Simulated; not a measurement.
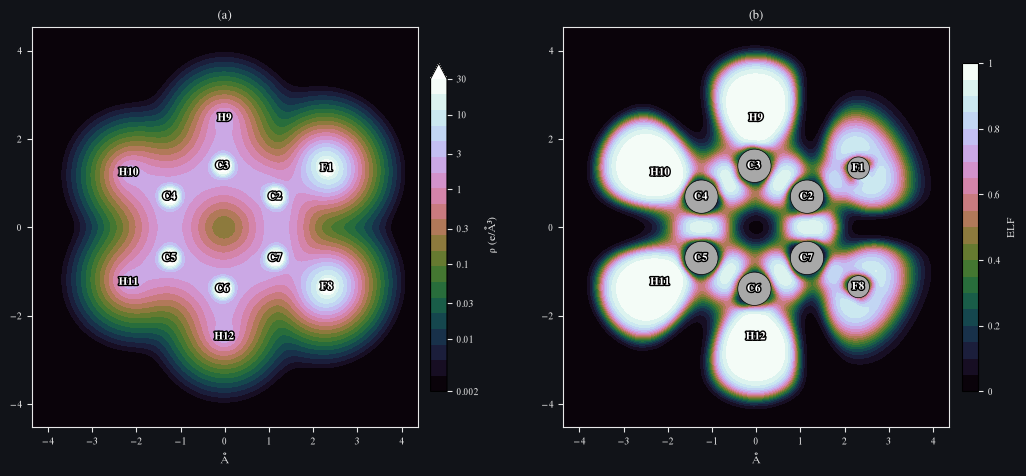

*C$_{6}$H$_{4}$F$_{2}$ (SMILES Fc1ccccc1F). (a) electron density; (b) electron localisation function on the molecular plane. Grey discs cover the atomic cores in the ELF map.*

Geometry: PBE0-D4/def2-TZVP.

Theory: RKS PBE0-D4/def2-TZVPP.

```xyz
12

F     0.5365   -1.2800    2.2928
C     0.2876   -0.6292    1.1574
C     0.9657    0.5336    0.8559
C     0.6892    1.1941   -0.3327
C    -0.2595    0.6882   -1.2075
C    -0.9394   -0.4816   -0.9002
C    -0.6616   -1.1351    0.2825
F    -1.3017   -2.2598    0.5982
H     1.7016    0.9046    1.5587
H     1.2199    2.1074   -0.5718
H    -0.4755    1.2031   -2.1354
H    -1.6859   -0.9005   -1.5639
```

Question: What do the fields say about this system?

Answer: Atoms in the plane: F, C and H.
C–F (1.33 Å): ρ is about 2.4 e/Å³ halfway; the ELF peaks at about 0.80 between the atoms: a polar covalent bond.
C–C (1.38 Å): ρ at the midpoint is about 2.2 e/Å³; the ELF peaks at about 0.95 between the atoms, as expected for a covalent bond.
C–H (1.08 Å): ρ at the midpoint is about 2.1 e/Å³; the ELF climbs to about 1 towards the hydrogen, as it does in any bond to H: an ordinary covalent bond to hydrogen.
The ELF also peaks beside F8 and F1, away from the bonds: lone-pair regions.

Cost: the PBE0-D4/def2-TZVPP single point behind this (12 atoms in its input) needed 5.5 s of wall time on one NVIDIA H100 GPU, with 2 threads of AMD EPYC 7R13. Launch command: `dft run in.yaml --threads 2 --pin off --events-out ev --progress --plain --max-ram 22528MiB --backend cuda --devices 0, --max-vram 18GiB`. The host and GPU were shared with other jobs. The program was a development build.
